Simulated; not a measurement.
## Run report: BNH₄O, molecular dynamics (part 2 of 4)

Continued. System: BNH₄O. Method: RKS B3LYP-D4/def2-SVP. It belongs to a series of runs on one base structure; here: dynamics from the start.

Geometry of the input (Å):
```
B  0.0376  -0.0358  -0.1222
H  -0.1249  0.5367  0.9357
N  1.2916  0.0200  -0.7482
H  1.4803  -0.4379  -1.6328
H  2.0783  0.5210  -0.3594
O  -0.9762  -0.7372  -0.7232
H  -1.7937  -0.7136  -0.2163
```

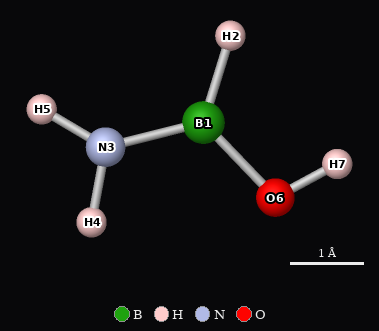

**Figure 1.** The geometry at step 135 of the log (ball-and-stick view, seen on its broad side; atoms are numbered from 1 in the order of the input).

The program's output, continued
```
md step    83: t =    41.50 fs  T =   407.2 K  F+E_penalty+E_count = -4277.99849581 eV  E_kin = 0.263205 eV  conserved = -4277.89913780 eV  (22 SCF iters, 3 dispersion substeps)
md step    84: t =    42.00 fs  T =   407.1 K  F+E_penalty+E_count = -4277.99734690 eV  E_kin = 0.263098 eV  conserved = -4277.89933628 eV  (24 SCF iters, 3 dispersion substeps)
md step    85: t =    42.50 fs  T =   392.2 K  F+E_penalty+E_count = -4277.98668288 eV  E_kin = 0.253508 eV  conserved = -4277.89932566 eV  (24 SCF iters, 3 dispersion substeps)
md step    86: t =    43.00 fs  T =   363.1 K  F+E_penalty+E_count = -4277.96672375 eV  E_kin = 0.234699 eV  conserved = -4277.89905675 eV  (24 SCF iters, 3 dispersion substeps)
md step    87: t =    43.50 fs  T =   326.1 K  F+E_penalty+E_count = -4277.94163517 eV  E_kin = 0.210760 eV  conserved = -4277.89862922 eV  (25 SCF iters, 3 dispersion substeps)
md step    88: t =    44.00 fs  T =   290.9 K  F+E_penalty+E_count = -4277.91794153 eV  E_kin = 0.188030 eV  conserved = -4277.89827017 eV  (25 SCF iters, 3 dispersion substeps)
md step    89: t =    44.50 fs  T =   265.8 K  F+E_penalty+E_count = -4277.90108485 eV  E_kin = 0.171787 eV  conserved = -4277.89819227 eV  (25 SCF iters, 3 dispersion substeps)
md step    90: t =    45.00 fs  T =   252.6 K  F+E_penalty+E_count = -4277.89225910 eV  E_kin = 0.163231 eV  conserved = -4277.89843052 eV  (25 SCF iters, 3 dispersion substeps)
md step    91: t =    45.50 fs  T =   246.0 K  F+E_penalty+E_count = -4277.88786907 eV  E_kin = 0.158961 eV  conserved = -4277.89881763 eV  (25 SCF iters, 3 dispersion substeps)
md step    92: t =    46.00 fs  T =   237.2 K  F+E_penalty+E_count = -4277.88199147 eV  E_kin = 0.153300 eV  conserved = -4277.89911504 eV  (23 SCF iters, 3 dispersion substeps)
md step    93: t =    46.50 fs  T =   219.3 K  F+E_penalty+E_count = -4277.86997435 eV  E_kin = 0.141747 eV  conserved = -4277.89916506 eV  (25 SCF iters, 3 dispersion substeps)
md step    94: t =    47.00 fs  T =   190.9 K  F+E_penalty+E_count = -4277.85091142 eV  E_kin = 0.123394 eV  conserved = -4277.89895160 eV  (25 SCF iters, 3 dispersion substeps)
md step    95: t =    47.50 fs  T =   156.8 K  F+E_penalty+E_count = -4277.82798926 eV  E_kin = 0.101316 eV  conserved = -4277.89857086 eV  (25 SCF iters, 3 dispersion substeps)
md step    96: t =    48.00 fs  T =   125.7 K  F+E_penalty+E_count = -4277.80706423 eV  E_kin = 0.081216 eV  conserved = -4277.89816803 eV  (24 SCF iters, 3 dispersion substeps)
md step    97: t =    48.50 fs  T =   107.1 K  F+E_penalty+E_count = -4277.79440683 eV  E_kin = 0.069240 eV  conserved = -4277.89788290 eV  (24 SCF iters, 3 dispersion substeps)
md step    98: t =    49.00 fs  T =   108.0 K  F+E_penalty+E_count = -4277.79449012 eV  E_kin = 0.069811 eV  conserved = -4277.89781171 eV  (25 SCF iters, 3 dispersion substeps)
md step    99: t =    49.50 fs  T =   130.1 K  F+E_penalty+E_count = -4277.80844409 eV  E_kin = 0.084106 eV  conserved = -4277.89798535 eV  (25 SCF iters, 3 dispersion substeps)
md step   100: t =    50.00 fs  T =   169.5 K  F+E_penalty+E_count = -4277.83354953 eV  E_kin = 0.109544 eV  conserved = -4277.89835913 eV  (25 SCF iters, 3 dispersion substeps)
md step   101: t =    50.50 fs  T =   217.3 K  F+E_penalty+E_count = -4277.86393955 eV  E_kin = 0.140441 eV  conserved = -4277.89881691 eV  (24 SCF iters, 3 dispersion substeps)
md step   102: t =    51.00 fs  T =   262.7 K  F+E_penalty+E_count = -4277.89243318 eV  E_kin = 0.169792 eV  conserved = -4277.89919640 eV  (25 SCF iters, 3 dispersion substeps)
md step   103: t =    51.50 fs  T =   296.7 K  F+E_penalty+E_count = -4277.91307712 eV  E_kin = 0.191741 eV  conserved = -4277.89934332 eV  (25 SCF iters, 3 dispersion substeps)
md step   104: t =    52.00 fs  T =   315.5 K  F+E_penalty+E_count = -4277.92352098 eV  E_kin = 0.203915 eV  conserved = -4277.89918960 eV  (25 SCF iters, 3 dispersion substeps)
md step   105: t =    52.50 fs  T =   322.4 K  F+E_penalty+E_count = -4277.92601602 eV  E_kin = 0.208396 eV  conserved = -4277.89881911 eV  (25 SCF iters, 3 dispersion substeps)
md step   106: t =    53.00 fs  T =   325.6 K  F+E_penalty+E_count = -4277.92609543 eV  E_kin = 0.210450 eV  conserved = -4277.89845055 eV  (25 SCF iters, 3 dispersion substeps)
md step   107: t =    53.50 fs  T =   333.2 K  F+E_penalty+E_count = -4277.92925215 eV  E_kin = 0.215343 eV  conserved = -4277.89830971 eV  (25 SCF iters, 3 dispersion substeps)
md step   108: t =    54.00 fs  T =   348.3 K  F+E_penalty+E_count = -4277.93755252 eV  E_kin = 0.225091 eV  conserved = -4277.89846799 eV  (25 SCF iters, 3 dispersion substeps)
md step   109: t =    54.50 fs  T =   367.3 K  F+E_penalty+E_count = -4277.94853080 eV  E_kin = 0.237366 eV  conserved = -4277.89879804 eV  (25 SCF iters, 3 dispersion substeps)
md step   110: t =    55.00 fs  T =   382.5 K  F+E_penalty+E_count = -4277.95703541 eV  E_kin = 0.247211 eV  conserved = -4277.89908475 eV  (25 SCF iters, 3 dispersion substeps)
md step   111: t =    55.50 fs  T =   387.0 K  F+E_penalty+E_count = -4277.95845709 eV  E_kin = 0.250118 eV  conserved = -4277.89917554 eV  (23 SCF iters, 3 dispersion substeps)
md step   112: t =    56.00 fs  T =   378.1 K  F+E_penalty+E_count = -4277.95112084 eV  E_kin = 0.244381 eV  conserved = -4277.89904779 eV  (24 SCF iters, 3 dispersion substeps)
md step   113: t =    56.50 fs  T =   358.4 K  F+E_penalty+E_count = -4277.93675369 eV  E_kin = 0.231616 eV  conserved = -4277.89878004 eV  (24 SCF iters, 3 dispersion substeps)
md step   114: t =    57.00 fs  T =   333.8 K  F+E_penalty+E_count = -4277.91935586 eV  E_kin = 0.215705 eV  conserved = -4277.89848809 eV  (24 SCF iters, 3 dispersion substeps)
md step   115: t =    57.50 fs  T =   311.1 K  F+E_penalty+E_count = -4277.90341260 eV  E_kin = 0.201056 eV  conserved = -4277.89827392 eV  (24 SCF iters, 3 dispersion substeps)
md step   116: t =    58.00 fs  T =   295.5 K  F+E_penalty+E_count = -4277.89225889 eV  E_kin = 0.190979 eV  conserved = -4277.89820007 eV  (24 SCF iters, 3 dispersion substeps)
md step   117: t =    58.50 fs  T =   288.8 K  F+E_penalty+E_count = -4277.88704607 eV  E_kin = 0.186651 eV  conserved = -4277.89828145 eV  (24 SCF iters, 3 dispersion substeps)
md step   118: t =    59.00 fs  T =   289.1 K  F+E_penalty+E_count = -4277.88647449 eV  E_kin = 0.186837 eV  conserved = -4277.89848630 eV  (24 SCF iters, 3 dispersion substeps)
md step   119: t =    59.50 fs  T =   291.5 K  F+E_penalty+E_count = -4277.88729498 eV  E_kin = 0.188377 eV  conserved = -4277.89874163 eV  (24 SCF iters, 3 dispersion substeps)
md step   120: t =    60.00 fs  T =   289.9 K  F+E_penalty+E_count = -4277.88548360 eV  E_kin = 0.187343 eV  conserved = -4277.89894558 eV  (25 SCF iters, 3 dispersion substeps)
md step   121: t =    60.50 fs  T =   279.5 K  F+E_penalty+E_count = -4277.87786668 eV  E_kin = 0.180649 eV  conserved = -4277.89899328 eV  (25 SCF iters, 3 dispersion substeps)
md step   122: t =    61.00 fs  T =   259.4 K  F+E_penalty+E_count = -4277.86375829 eV  E_kin = 0.167648 eV  conserved = -4277.89882059 eV  (24 SCF iters, 3 dispersion substeps)
md step   123: t =    61.50 fs  T =   233.7 K  F+E_penalty+E_count = -4277.84590727 eV  E_kin = 0.151043 eV  conserved = -4277.89845735 eV  (23 SCF iters, 3 dispersion substeps)
md step   124: t =    62.00 fs  T =   211.0 K  F+E_penalty+E_count = -4277.82996038 eV  E_kin = 0.136338 eV  conserved = -4277.89805232 eV  (24 SCF iters, 3 dispersion substeps)
md step   125: t =    62.50 fs  T =   200.5 K  F+E_penalty+E_count = -4277.82213911 eV  E_kin = 0.129576 eV  conserved = -4277.89781784 eV  (24 SCF iters, 3 dispersion substeps)
md step   126: t =    63.00 fs  T =   207.7 K  F+E_penalty+E_count = -4277.82602001 eV  E_kin = 0.134251 eV  conserved = -4277.89789767 eV  (24 SCF iters, 3 dispersion substeps)
md step   127: t =    63.50 fs  T =   230.9 K  F+E_penalty+E_count = -4277.84037346 eV  E_kin = 0.149240 eV  conserved = -4277.89825856 eV  (25 SCF iters, 3 dispersion substeps)
md step   128: t =    64.00 fs  T =   261.8 K  F+E_penalty+E_count = -4277.85962972 eV  E_kin = 0.169209 eV  conserved = -4277.89871225 eV  (25 SCF iters, 3 dispersion substeps)
md step   129: t =    64.50 fs  T =   289.7 K  F+E_penalty+E_count = -4277.87667321 eV  E_kin = 0.187258 eV  conserved = -4277.89904654 eV  (25 SCF iters, 3 dispersion substeps)
md step   130: t =    65.00 fs  T =   306.4 K  F+E_penalty+E_count = -4277.88608429 eV  E_kin = 0.198035 eV  conserved = -4277.89914299 eV  (23 SCF iters, 3 dispersion substeps)
md step   131: t =    65.50 fs  T =   308.9 K  F+E_penalty+E_count = -4277.88605369 eV  E_kin = 0.199654 eV  conserved = -4277.89900597 eV  (25 SCF iters, 3 dispersion substeps)
md step   132: t =    66.00 fs  T =   299.9 K  F+E_penalty+E_count = -4277.87843775 eV  E_kin = 0.193818 eV  conserved = -4277.89872289 eV  (25 SCF iters, 3 dispersion substeps)
md step   133: t =    66.50 fs  T =   285.7 K  F+E_penalty+E_count = -4277.86747838 eV  E_kin = 0.184621 eV  conserved = -4277.89840775 eV  (25 SCF iters, 3 dispersion substeps)
md step   134: t =    67.00 fs  T =   273.6 K  F+E_penalty+E_count = -4277.85803328 eV  E_kin = 0.176824 eV  conserved = -4277.89815975 eV  (25 SCF iters, 3 dispersion substeps)
md step   135: t =    67.50 fs  T =   269.7 K  F+E_penalty+E_count = -4277.85398617 eV  E_kin = 0.174281 eV  conserved = -4277.89804257 eV  (25 SCF iters, 3 dispersion substeps)
md step   136: t =    68.00 fs  T =   276.8 K  F+E_penalty+E_count = -4277.85720031 eV  E_kin = 0.178883 eV  conserved = -4277.89807779 eV  (25 SCF iters, 3 dispersion substeps)
md step   137: t =    68.50 fs  T =   294.2 K  F+E_penalty+E_count = -4277.86713721 eV  E_kin = 0.190164 eV  conserved = -4277.89824855 eV  (25 SCF iters, 3 dispersion substeps)
md step   138: t =    69.00 fs  T =   318.0 K  F+E_penalty+E_count = -4277.88111615 eV  E_kin = 0.205526 eV  conserved = -4277.89850300 eV  (25 SCF iters, 3 dispersion substeps)
md step   139: t =    69.50 fs  T =   342.0 K  F+E_penalty+E_count = -4277.89515068 eV  E_kin = 0.221065 eV  conserved = -4277.89875900 eV  (25 SCF iters, 3 dispersion substeps)
md step   140: t =    70.00 fs  T =   360.3 K  F+E_penalty+E_count = -4277.90526804 eV  E_kin = 0.232873 eV  conserved = -4277.89891625 eV  (25 SCF iters, 3 dispersion substeps)
md step   141: t =    70.50 fs  T =   369.2 K  F+E_penalty+E_count = -4277.90907903 eV  E_kin = 0.238585 eV  conserved = -4277.89889110 eV  (25 SCF iters, 3 dispersion substeps)
md step   142: t =    71.00 fs  T =   369.2 K  F+E_penalty+E_count = -4277.90702474 eV  E_kin = 0.238589 eV  conserved = -4277.89867666 eV  (25 SCF iters, 3 dispersion substeps)
md step   143: t =    71.50 fs  T =   365.2 K  F+E_penalty+E_count = -4277.90240927 eV  E_kin = 0.236047 eV  conserved = -4277.89838471 eV  (25 SCF iters, 3 dispersion substeps)
md step   144: t =    72.00 fs  T =   363.9 K  F+E_penalty+E_count = -4277.89965998 eV  E_kin = 0.235198 eV  conserved = -4277.89820272 eV  (25 SCF iters, 3 dispersion substeps)
md step   145: t =    72.50 fs  T =   369.3 K  F+E_penalty+E_count = -4277.90152217 eV  E_kin = 0.238680 eV  conserved = -4277.89826089 eV  (25 SCF iters, 3 dispersion substeps)
md step   146: t =    73.00 fs  T =   380.1 K  F+E_penalty+E_count = -4277.90713199 eV  E_kin = 0.245687 eV  conserved = -4277.89852283 eV  (25 SCF iters, 3 dispersion substeps)
md step   147: t =    73.50 fs  T =   390.6 K  F+E_penalty+E_count = -4277.91253913 eV  E_kin = 0.252443 eV  conserved = -4277.89881326 eV  (25 SCF iters, 3 dispersion substeps)
md step   148: t =    74.00 fs  T =   394.0 K  F+E_penalty+E_count = -4277.91329894 eV  E_kin = 0.254652 eV  conserved = -4277.89895340 eV  (25 SCF iters, 3 dispersion substeps)
md step   149: t =    74.50 fs  T =   387.0 K  F+E_penalty+E_count = -4277.90718741 eV  E_kin = 0.250121 eV  conserved = -4277.89887381 eV  (23 SCF iters, 3 dispersion substeps)
md step   150: t =    75.00 fs  T =   371.2 K  F+E_penalty+E_count = -4277.89534088 eV  E_kin = 0.239904 eV  conserved = -4277.89862778 eV  (25 SCF iters, 3 dispersion substeps)
md step   151: t =    75.50 fs  T =   352.3 K  F+E_penalty+E_count = -4277.88153504 eV  E_kin = 0.227662 eV  conserved = -4277.89833047 eV  (25 SCF iters, 3 dispersion substeps)
md step   152: t =    76.00 fs  T =   337.3 K  F+E_penalty+E_count = -4277.87044869 eV  E_kin = 0.217987 eV  conserved = -4277.89808948 eV  (24 SCF iters, 3 dispersion substeps)
md step   153: t =    76.50 fs  T =   332.3 K  F+E_penalty+E_count = -4277.86596170 eV  E_kin = 0.214736 eV  conserved = -4277.89796788 eV  (23 SCF iters, 3 dispersion substeps)
md step   154: t =    77.00 fs  T =   340.3 K  F+E_penalty+E_count = -4277.87009039 eV  E_kin = 0.219952 eV  conserved = -4277.89798405 eV  (24 SCF iters, 3 dispersion substeps)
md step   155: t =    77.50 fs  T =   361.2 K  F+E_penalty+E_count = -4277.88261396 eV  E_kin = 0.233454 eV  conserved = -4277.89813008 eV  (24 SCF iters, 3 dispersion substeps)
md step   156: t =    78.00 fs  T =   391.3 K  F+E_penalty+E_count = -4277.90115993 eV  E_kin = 0.252906 eV  conserved = -4277.89838284 eV  (24 SCF iters, 3 dispersion substeps)
md step   157: t =    78.50 fs  T =   424.3 K  F+E_penalty+E_count = -4277.92159841 eV  E_kin = 0.274204 eV  conserved = -4277.89869478 eV  (24 SCF iters, 3 dispersion substeps)
md step   158: t =    79.00 fs  T =   452.3 K  F+E_penalty+E_count = -4277.93886746 eV  E_kin = 0.292322 eV  conserved = -4277.89897564 eV  (24 SCF iters, 3 dispersion substeps)
md step   159: t =    79.50 fs  T =   468.5 K  F+E_penalty+E_count = -4277.94844842 eV  E_kin = 0.302795 eV  conserved = -4277.89910088 eV  (24 SCF iters, 3 dispersion substeps)
md step   160: t =    80.00 fs  T =   469.8 K  F+E_penalty+E_count = -4277.94829437 eV  E_kin = 0.303608 eV  conserved = -4277.89897454 eV  (24 SCF iters, 3 dispersion substeps)
md step   161: t =    80.50 fs  T =   458.8 K  F+E_penalty+E_count = -4277.94022892 eV  E_kin = 0.296528 eV  conserved = -4277.89862256 eV  (24 SCF iters, 3 dispersion substeps)
md step   162: t =    81.00 fs  T =   443.5 K  F+E_penalty+E_count = -4277.92947556 eV  E_kin = 0.286605 eV  conserved = -4277.89822469 eV  (25 SCF iters, 3 dispersion substeps)
md step   163: t =    81.50 fs  T =   432.5 K  F+E_penalty+E_count = -4277.92192912 eV  E_kin = 0.279521 eV  conserved = -4277.89801654 eV  (24 SCF iters, 3 dispersion substeps)
md step   164: t =    82.00 fs  T =   430.5 K  F+E_penalty+E_count = -4277.92065901 eV  E_kin = 0.278249 eV  conserved = -4277.89811758 eV  (25 SCF iters, 3 dispersion substeps)
md step   165: t =    82.50 fs  T =   435.3 K  F+E_penalty+E_count = -4277.92411344 eV  E_kin = 0.281317 eV  conserved = -4277.89845021 eV  (25 SCF iters, 3 dispersion substeps)
md step   166: t =    83.00 fs  T =   439.2 K  F+E_penalty+E_count = -4277.92722237 eV  E_kin = 0.283843 eV  conserved = -4277.89881664 eV  (24 SCF iters, 3 dispersion substeps)
md step   167: t =    83.50 fs  T =   433.8 K  F+E_penalty+E_count = -4277.92433032 eV  E_kin = 0.280342 eV  conserved = -4277.89904158 eV  (25 SCF iters, 3 dispersion substeps)
md step   168: t =    84.00 fs  T =   413.7 K  F+E_penalty+E_count = -4277.91188947 eV  E_kin = 0.267358 eV  conserved = -4277.89905414 eV  (23 SCF iters, 3 dispersion substeps)
md step   169: t =    84.50 fs  T =   378.5 K  F+E_penalty+E_count = -4277.88963886 eV  E_kin = 0.244654 eV  conserved = -4277.89887970 eV  (25 SCF iters, 3 dispersion substeps)
md step   170: t =    85.00 fs  T =   332.6 K  F+E_penalty+E_count = -4277.86028979 eV  E_kin = 0.214942 eV  conserved = -4277.89859277 eV  (25 SCF iters, 3 dispersion substeps)
md step   171: t =    85.50 fs  T =   282.8 K  F+E_penalty+E_count = -4277.82838551 eV  E_kin = 0.182751 eV  conserved = -4277.89827805 eV  (25 SCF iters, 3 dispersion substeps)
md step   172: t =    86.00 fs  T =   236.8 K  F+E_penalty+E_count = -4277.79893572 eV  E_kin = 0.153055 eV  conserved = -4277.89801551 eV  (25 SCF iters, 3 dispersion substeps)
md step   173: t =    86.50 fs  T =   201.1 K  F+E_penalty+E_count = -4277.77610642 eV  E_kin = 0.129962 eV  conserved = -4277.89787577 eV  (25 SCF iters, 3 dispersion substeps)
md step   174: t =    87.00 fs  T =   178.9 K  F+E_penalty+E_count = -4277.76209256 eV  E_kin = 0.115611 eV  conserved = -4277.89790600 eV  (24 SCF iters, 3 dispersion substeps)
md step   175: t =    87.50 fs  T =   169.4 K  F+E_penalty+E_count = -4277.75641833 eV  E_kin = 0.109510 eV  conserved = -4277.89810179 eV  (25 SCF iters, 3 dispersion substeps)
md step   176: t =    88.00 fs  T =   168.2 K  F+E_penalty+E_count = -4277.75608688 eV  E_kin = 0.108728 eV  conserved = -4277.89838169 eV  (25 SCF iters, 3 dispersion substeps)
md step   177: t =    88.50 fs  T =   169.0 K  F+E_penalty+E_count = -4277.75690615 eV  E_kin = 0.109216 eV  conserved = -4277.89859915 eV  (25 SCF iters, 3 dispersion substeps)
md step   178: t =    89.00 fs  T =   167.1 K  F+E_penalty+E_count = -4277.75574644 eV  E_kin = 0.107989 eV  conserved = -4277.89861036 eV  (25 SCF iters, 3 dispersion substeps)
md step   179: t =    89.50 fs  T =   162.7 K  F+E_penalty+E_count = -4277.75266120 eV  E_kin = 0.105141 eV  conserved = -4277.89837636 eV  (25 SCF iters, 3 dispersion substeps)
md step   180: t =    90.00 fs  T =   161.3 K  F+E_penalty+E_count = -4277.75136291 eV  E_kin = 0.104258 eV  conserved = -4277.89802419 eV  (25 SCF iters, 3 dispersion substeps)
md step   181: t =    90.50 fs  T =   171.0 K  F+E_penalty+E_count = -4277.75723243 eV  E_kin = 0.110495 eV  conserved = -4277.89778685 eV  (25 SCF iters, 3 dispersion substeps)
md step   182: t =    91.00 fs  T =   196.9 K  F+E_penalty+E_count = -4277.77382303 eV  E_kin = 0.127247 eV  conserved = -4277.89783891 eV  (25 SCF iters, 3 dispersion substeps)
md step   183: t =    91.50 fs  T =   237.8 K  F+E_penalty+E_count = -4277.80026743 eV  E_kin = 0.153681 eV  conserved = -4277.89816835 eV  (24 SCF iters, 3 dispersion substeps)
md step   184: t =    92.00 fs  T =   286.0 K  F+E_penalty+E_count = -4277.83144162 eV  E_kin = 0.184861 eV  conserved = -4277.89860140 eV  (25 SCF iters, 3 dispersion substeps)
md step   185: t =    92.50 fs  T =   331.4 K  F+E_penalty+E_count = -4277.86056362 eV  E_kin = 0.214195 eV  conserved = -4277.89893482 eV  (24 SCF iters, 3 dispersion substeps)
md step   186: t =    93.00 fs  T =   365.8 K  F+E_penalty+E_count = -4277.88231929 eV  E_kin = 0.236444 eV  conserved = -4277.89904734 eV  (25 SCF iters, 3 dispersion substeps)
```

Run time: the B3LYP-D4/def2-SVP dynamics run behind this (7 atoms in its input) took 5.9 min (wall time) on one thread of Arm Neoverse V1, with a peak memory of 0.1 GiB. Launch command: `dft run input.yaml --threads 1 --pin off --max-ram 2048MiB --backend cpu --events-out ev --progress --plain --runs-dir out`. The host was shared with other jobs. The program was a development build.
